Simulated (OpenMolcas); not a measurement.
**C3H7B (SMILES C=CBC): a chain of runs**

We compute the energy (HF/ANO-RCC-MB), then a single-point energy (CASSCF(2,2)/ANO-RCC-VDZP), then an energy scan (CASPT2(2,2)/ANO-RCC-VDZP), then an energy scan (SC-NEVPT2(2,2)/ANO-RCC-VDZP), then an energy scan (MC-PDFT[tPBE](2,2)/ANO-RCC-VDZP) of C3H7B. 

The calculation is run with OpenMolcas 26.06.

**1. Starting point**

C3H7B: 11 atoms, total charge 0, spin state singlet. As SMILES, `C=CBC`. The shape is that of a PBE0-D4/def2-TZVP optimisation. This is one conformer, not always the lowest.

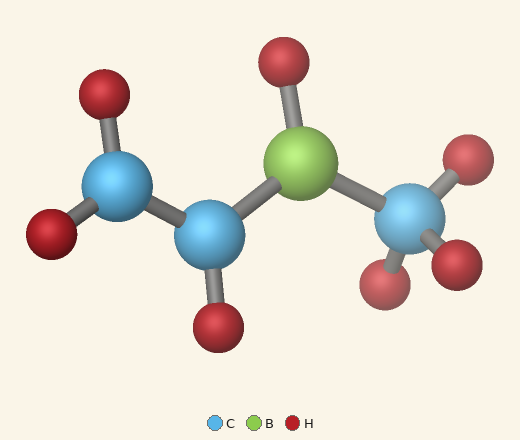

The structure, seen from a chosen angle (carbon blue, boron green, hydrogen red).

**2. The energy at HF/ANO-RCC-MB (DKH2) (run 1)**

File geom.xyz:

```xyz
11

C     -1.811200     0.396800     0.970100
C     -0.942800    -0.124700     0.097600
B      0.556800     0.239600     0.148600
C      1.587000    -0.368900    -0.853000
H     -2.871700     0.158400     0.964800
H     -1.475800     1.092700     1.734300
H     -1.331100    -0.818800    -0.648500
H      0.894500     1.017600     1.001800
H      1.279900    -0.144300    -1.882900
H      2.618100    -0.040700    -0.722200
H      1.561700    -1.464800    -0.790200
```

File step1.inp:

```
&GATEWAY
 COORD=geom.xyz
 BASIS=ANO-RCC-MB
 GROUP=NoSym

&SEWARD

&SCF
 PRORBITALS=0

&LOCALISATION
 OCCUPIED
 FREEZE
 PIPEK-MEZEY

&LOCALISATION
 FILEORB=$Project.LocOrb
 VIRTUAL
 PIPEK-MEZEY
```

On the command line:

```sh
$ export MOLCAS_MEM=1860
$ pymolcas step1.inp > step1.log
```

Log:

```text
--- Start Module: gateway ---
[...]
--- Stop Module: gateway /rc=_RC_ALL_IS_WELL_ ---
[...]
      Basis functions           27
[...]
       Convergence after  10 Iterations
[...]
::    Total SCF energy                               -142.2208097368
[...]
      Total spin, S                                     0.0000000000
[...]
      Total electronic charge=   30.000000
      Total            charge=   -0.000000
[...]
      Dipole Moment (debye):
      Origin of the operator (angstrom)=   -0.1330    0.0236    0.0715
                   X= -7.2919E-01               Y= -2.6498E-01               Z= -1.1938E-01           Total=  7.8498E-01
      Quadrupole Moment (debye*angstrom):
[...]
--- Start Module: localisation ---
[...]
--- Stop Module: localisation /rc=_RC_ALL_IS_WELL_ ---
--- Start Module: localisation ---
[...]
--- Stop Module: localisation /rc=_RC_ALL_IS_WELL_ ---
[...]
```

Run time: 5.4 s. Hardware: 1 thread of AMD EPYC 7R43 (Zen 3), shared host; peak memory 0.38 GiB.

**3. A single-point energy at CASSCF(2,2)/ANO-RCC-VDZP (DKH2, RICD fitting) (run 2)**

geom.xyz is that of step 2.

File step2.inp:

```
* C3H7B CASSCF

&GATEWAY
 Coord=geom.xyz
 Basis=ANO-RCC-MB
 Group=NoSym

&SEWARD

&RASSCF
 FileOrb=$CurrDir/step1.LocOrb
 Alter=2
 1 9 15
 1 16 18
 Spin=1
 Nactel=2 0 0
 Inactive=14
 Ras2=2
 OrbListing=Nothing
>>> COPY $Project.RunFile RUNFIL1
>>> COPY $Project.RasOrb INPORB

&GATEWAY
 Coord=geom.xyz
 Basis=ANO-RCC-VDZP
 Group=NoSym
 RICD

&SEWARD
>>> COPY $Project.RunFile RUNFIL2

&EXPBAS

&RASSCF
 FileOrb=$Project.ExpOrb
 Spin=1
 Nactel=2 0 0
 Inactive=14
 Ras2=2
 OrbListing=Nothing
```

On the command line:

```sh
$ export MOLCAS_MEM=1860
$ pymolcas step2.inp > step2.log
```

Log:

```text
--- Start Module: gateway ---
[...]
--- Stop Module: gateway /rc=_RC_ALL_IS_WELL_ ---
[...]
      Basis functions           27
[...]
      Number of active orbitals                  2
[...]
      Spin quantum number                      0.0
[...]
      Active orbitals                            2
[...]
      Number of CSFs                             3
[...]
      Number of root(s) required                 1
[...]
      Convergence after  9 iterations
[...]
      printout of CI-coefficients larger than  0.05 for root  1
      energy=    -142.234593
      conf/sym  11     Coeff  Weight
             1  20   0.99580 0.99162
             3  02  -0.09156 0.00838
      Natural orbitals and occupation numbers for root  1
      sym 1:   1.983232   0.016768
      ************************************************************************************************************************
      *                                                    Final results                                                     *
[...]
::    RASSCF root number  1 Total energy:   -142.23459346
[...]
      Basis functions           91
[...]
--- Start Module: expbas ---
[...]
--- Stop Module: expbas /rc=_RC_ALL_IS_WELL_ ---
--- Start Module: rasscf ---
[...]
      Convergence after 11 iterations
[...]
      Natural orbitals and occupation numbers for root  1
      sym 1:   1.983050   0.016950
      ************************************************************************************************************************
      *                                                    Final results                                                     *
[...]
::    RASSCF root number  1 Total energy:   -142.45555147
[...]
      Total electronic charge=   30.000000
      Total            charge=   -0.000000
[...]
      Dipole Moment (debye):
      Origin of the operator (angstrom)=   -0.1330    0.0236    0.0715
                   X= -6.8950E-01               Y= -1.7320E-01               Z= -2.1203E-02           Total=  7.1124E-01
      Quadrupole Moment (debye*angstrom):
[...]
--- Stop Module: rasscf /rc=_RC_ALL_IS_WELL_ ---
[...]
```

It took 14 s on 1 thread of AMD EPYC 7R43 (Zen 3), shared host; peak memory 0.38 GiB.

**4. An energy scan at CASPT2(2,2)/ANO-RCC-VDZP (DKH2, RICD fitting, ipea shift 0.25 Eh, pt2 variant SS) (run 3)**

File step3.inp:

```
* C3H7B CASPT2
>>> COPY $CurrDir/step2.RasOrb $Project.RasOrb
>>> ForEach K in (1, 2, 3, 4, 5, 6, 7, 8, 9)

&GATEWAY
  Coord
  $CurrDir/point$K.xyz
  Basis
  ANO-RCC-VDZP
  Group
  NoSym
  RICD

&SEWARD

&RASSCF
  FileOrb
  $Project.RasOrb
  Spin
  1
  Nactel
  2 0 0
  Inactive
  14
  Ras2
  2
  OrbListing
  Nothing

&CASPT2
  Imaginary
  0.2
  Frozen
  4
>>> EndDo
```

On the command line:

```sh
$ export MOLCAS_MEM=1860
$ pymolcas step3.inp > step3.log
```

Log:

```text
[...]
      Basis functions           91
[...]
      Number of active orbitals                  2
[...]
      Spin quantum number                      0.0
[...]
      Active orbitals                            2
[...]
      Number of CSFs                             3
[...]
      Number of root(s) required                 1
[...]
      Convergence after  8 iterations
[...]
      Natural orbitals and occupation numbers for root  1
      sym 1:   1.988226   0.011774
      ************************************************************************************************************************
      *                                                    Final results                                                     *
[...]
::    RASSCF root number  1 Total energy:   -142.44448094
[...]
::    CASPT2 Root  1     Total energy:   -142.93932255
[...]
      Convergence after  8 iterations
[...]
      Natural orbitals and occupation numbers for root  1
      sym 1:   1.983047   0.016953
      ************************************************************************************************************************
      *                                                    Final results                                                     *
[...]
      Convergence after 10 iterations
[...]
      Natural orbitals and occupation numbers for root  1
      sym 1:   1.851764   0.148236
      ************************************************************************************************************************
      *                                                    Final results                                                     *
[...]
      Convergence after 10 iterations
[...]
      Natural orbitals and occupation numbers for root  1
      sym 1:   1.709523   0.290477
      ************************************************************************************************************************
      *                                                    Final results                                                     *
[...]
      Convergence after 10 iterations
[...]
      Natural orbitals and occupation numbers for root  1
      sym 1:   1.469703   0.530297
      ************************************************************************************************************************
      *                                                    Final results                                                     *
[...]
::    RASSCF root number  1 Total energy:   -142.29660392
[...]
::    CASPT2 Root  1     Total energy:   -142.78330130
[...]
      Convergence after 10 iterations
[...]
::    RASSCF root number  1 Total energy:   -142.28681376
[...]
::    CASPT2 Root  1     Total energy:   -142.77130091
[...]
```

It took 1.9 min on 1 thread of AMD EPYC 7R43 (Zen 3), shared host; peak memory 0.081 GiB.

The scan, from its lowest point:

| H5–C1 (Å) | energy (kJ/mol) |
| --- | --- |
| 0.978 | 27.4 |
| 1.087 | 0.0 |
| 1.196 | 14.2 |
| 1.359 | 71.6 |
| 1.576 | 167.4 |
| 1.848 | 276.6 |
| 2.174 | 370.2 |
| 2.609 | 437.0 |
| 3.261 | 468.5 |

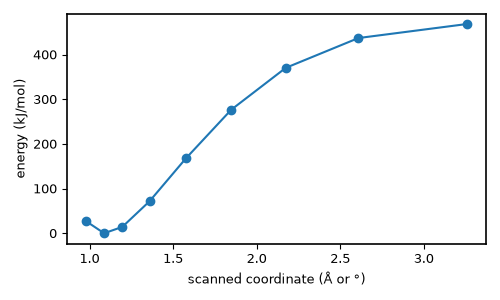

Energy along the scan.

**5. An energy scan at SC-NEVPT2(2,2)/ANO-RCC-VDZP (DKH2, RICD fitting, pt2 variant SC-NEVPT2) (run 4)**

File step4.inp:

```
>>> EXPORT MOLCAS_PRINT=2
>>> COPY $CurrDir/step2.RasOrb $Project.RasOrb
>>> ForEach K in (1, 2, 3, 4, 5, 6, 7, 8, 9)
&GATEWAY
Coord
$CurrDir/point$K.xyz
Basis
ANO-RCC-VDZP
Group
NoSym
RICD
&SEWARD
&RASSCF
FileOrb
$Project.RasOrb
Spin
1
Nactel
2 0 0
Inactive
14
Ras2
2
OrbListing
Nothing
&CASPT2
SC-NEVPT2
Frozen
4
>>> EndDo
```

On the command line:

```sh
$ export MOLCAS_MEM=1860
$ pymolcas step4.inp > step4.log
```

Log:

```text
[...]
      Basis functions           91
[...]
      Number of active orbitals                  2
[...]
      Spin quantum number                      0.0
[...]
      Active orbitals                            2
[...]
      Number of CSFs                             3
[...]
      Number of root(s) required                 1
[...]
      Convergence after  8 iterations
[...]
      printout of CI-coefficients larger than  0.05 for root  1
      energy=    -142.444481
      conf/sym  11     Coeff  Weight
             1  20   0.99705 0.99411
             3  02  -0.07673 0.00589
      Natural orbitals and occupation numbers for root  1
      sym 1:   1.988226   0.011774
      ************************************************************************************************************************
      *                                                    Final results                                                     *
[...]
::    RASSCF root number  1 Total energy:   -142.44448094
[...]
      E2 (Variational):          -0.4915120687
[...]
::    SC-NEVPT2 Root  1     Total energy:   -142.93595477
[...]
      Convergence after  8 iterations
[...]
      Natural orbitals and occupation numbers for root  1
      sym 1:   1.983047   0.016953
      ************************************************************************************************************************
      *                                                    Final results                                                     *
[...]
      Convergence after 10 iterations
[...]
      Natural orbitals and occupation numbers for root  1
      sym 1:   1.851764   0.148236
      ************************************************************************************************************************
      *                                                    Final results                                                     *
[...]
      Convergence after 10 iterations
[...]
      Natural orbitals and occupation numbers for root  1
      sym 1:   1.709523   0.290477
      ************************************************************************************************************************
      *                                                    Final results                                                     *
[...]
      Convergence after 10 iterations
[...]
::    RASSCF root number  1 Total energy:   -142.29660392
[...]
::    SC-NEVPT2 Root  1     Total energy:   -142.77962972
[...]
      Convergence after 10 iterations
[...]
::    RASSCF root number  1 Total energy:   -142.28681376
[...]
      E2 (Variational):          -0.4811455470
[...]
      Reference weight:           0.84474
[...]
::    SC-NEVPT2 Root  1     Total energy:   -142.76795930
[...]
```

Run time: 1.9 min. Hardware: 1 thread of AMD EPYC 7R43 (Zen 3), shared host; peak memory 0.081 GiB.

The scan, from its lowest point:

| H5–C1 (Å) | energy (kJ/mol) |
| --- | --- |
| 0.978 | 28.3 |
| 1.087 | 0.0 |
| 1.196 | 13.3 |
| 1.359 | 69.8 |
| 1.576 | 165.2 |
| 1.848 | 275.4 |
| 2.174 | 371.0 |
| 2.609 | 438.7 |
| 3.261 | 469.4 |

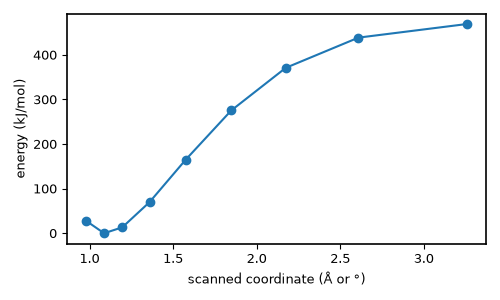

Energy along the scan.

**6. An energy scan at MC-PDFT[tPBE](2,2)/ANO-RCC-VDZP (DKH2, RICD fitting) (run 5)**

File step5.inp:

```
* C3H7B MC-PDFT
>>> COPY $CurrDir/step2.RasOrb $Project.RasOrb
>>> ForEach K in (1, 2, 3, 4, 5, 6, 7, 8, 9)

&GATEWAY
  Coord = $CurrDir/point$K.xyz
  Basis = ANO-RCC-VDZP
  Group = NoSym
  RICD

&SEWARD

&RASSCF
  FileOrb = $Project.RasOrb
  Spin = 1
  Nactel = 2 0 0
  Inactive = 14
  Ras2 = 2
  OrbListing = Nothing

&MCPDFT
  KSDFT = T:PBE
>>> EndDo
```

On the command line:

```sh
$ export MOLCAS_MEM=1860
$ pymolcas step5.inp > step5.log
```

Log:

```text
--- Start Module: gateway ---
[...]
      Basis functions           91
[...]
      Number of active orbitals                  2
[...]
      Spin quantum number                      0.0
[...]
      Active orbitals                            2
[...]
      Number of CSFs                             3
[...]
      Number of root(s) required                 1
[...]
      Convergence after  8 iterations
[...]
      printout of CI-coefficients larger than  0.05 for root  1
      energy=    -142.444481
      conf/sym  11     Coeff  Weight
             1  20   0.99705 0.99411
             3  02  -0.07673 0.00589
      Natural orbitals and occupation numbers for root  1
      sym 1:   1.988226   0.011774
      ************************************************************************************************************************
      *                                                    Final results                                                     *
[...]
::    RASSCF root number  1 Total energy:   -142.44448094
[...]
::    MCPDFT root number  1 Total energy:   -143.19332949
[...]
      Convergence after  8 iterations
[...]
      Natural orbitals and occupation numbers for root  1
      sym 1:   1.983047   0.016953
      ************************************************************************************************************************
      *                                                    Final results                                                     *
[...]
      Convergence after 10 iterations
[...]
      Natural orbitals and occupation numbers for root  1
      sym 1:   1.851764   0.148236
      ************************************************************************************************************************
      *                                                    Final results                                                     *
[...]
      Convergence after 10 iterations
[...]
      Natural orbitals and occupation numbers for root  1
      sym 1:   1.709523   0.290477
      ************************************************************************************************************************
      *                                                    Final results                                                     *
[...]
      Convergence after 10 iterations
[...]
::    RASSCF root number  1 Total energy:   -142.29660392
[...]
::    MCPDFT root number  1 Total energy:   -143.02767230
[...]
      Convergence after 10 iterations
[...]
::    RASSCF root number  1 Total energy:   -142.28681376
[...]
      Total electronic charge=   30.000000
      Total            charge=   -0.000000
[...]
::    MCPDFT root number  1 Total energy:   -143.01473475
[...]
```

Wall time 2.1 min (1 thread of AMD EPYC 7R43 (Zen 3), shared host); peak memory 0.081 GiB.

The scan, from its lowest point:

| H5–C1 (Å) | energy (kJ/mol) |
| --- | --- |
| 0.978 | 27.7 |
| 1.087 | 0.0 |
| 1.196 | 13.5 |
| 1.359 | 70.2 |
| 1.576 | 167.1 |
| 1.848 | 281.6 |
| 2.174 | 385.4 |
| 2.609 | 462.7 |
| 3.261 | 496.6 |

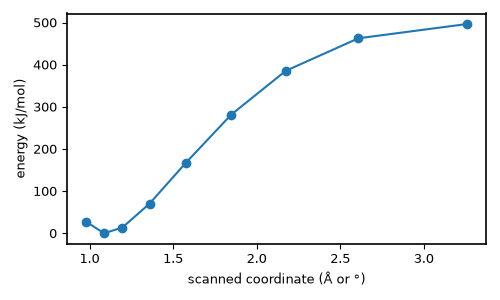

Energy along the scan.

**7. Results**

| quantity | value |
| --- | --- |
| run 1, HF/ANO-RCC-MB: total energy | -142.22081 Eh |
| run 1, HF/ANO-RCC-MB: dipole moment | 0.78 D |
| run 1, HF/ANO-RCC-MB: HOMO energy | -12.01 eV |
| run 1, HF/ANO-RCC-MB: LUMO energy | 1.72 eV |
| run 1, HF/ANO-RCC-MB: HOMO–LUMO gap | 13.73 eV |
| run 2, CASSCF(2,2)/ANO-RCC-VDZP: total energy | -142.45555 Eh |
| run 2, CASSCF(2,2)/ANO-RCC-VDZP: dipole moment (CASSCF density) | 0.71 D |
| run 3, CASPT2(2,2)/ANO-RCC-VDZP: lowest energy of the scan | -142.94974 Eh |
| run 4, SC-NEVPT2(2,2)/ANO-RCC-VDZP: lowest energy of the scan | -142.94673 Eh |
| run 5, MC-PDFT[tPBE](2,2)/ANO-RCC-VDZP: lowest energy of the scan | -143.20389 Eh |

Mulliken charges (run 1, HF/ANO-RCC-MB) run from -0.64 on C4 to +0.29 on B3.
